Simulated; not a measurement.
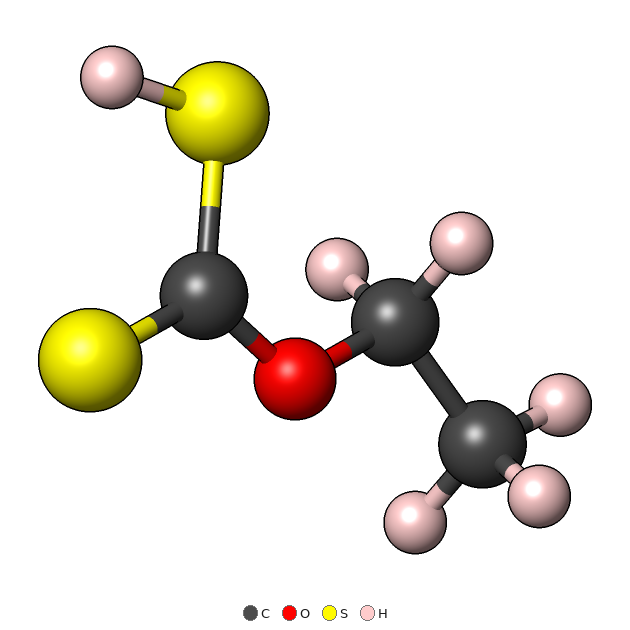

The picture comes from a calculation with the program.

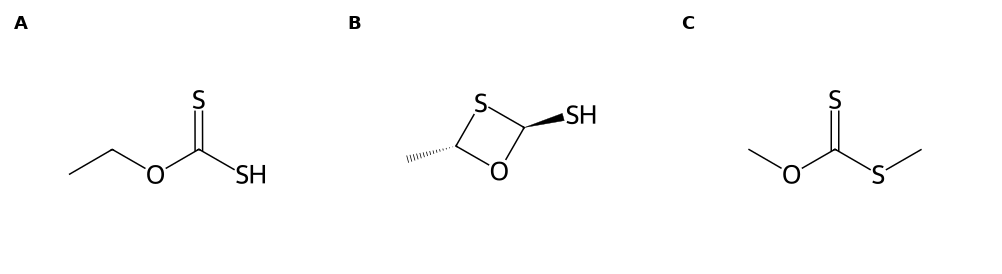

**Which structural formula matches the 3D model?**

A, `CCOC(=S)S`.

Run times: 3 timed runs behind this (inputs of 12 atoms) took 10 to 26 s of wall time each, on one NVIDIA H100 GPU, with 2 threads of AMD EPYC 7R13. The hosts and some GPUs were shared with other jobs. The program was a development build.
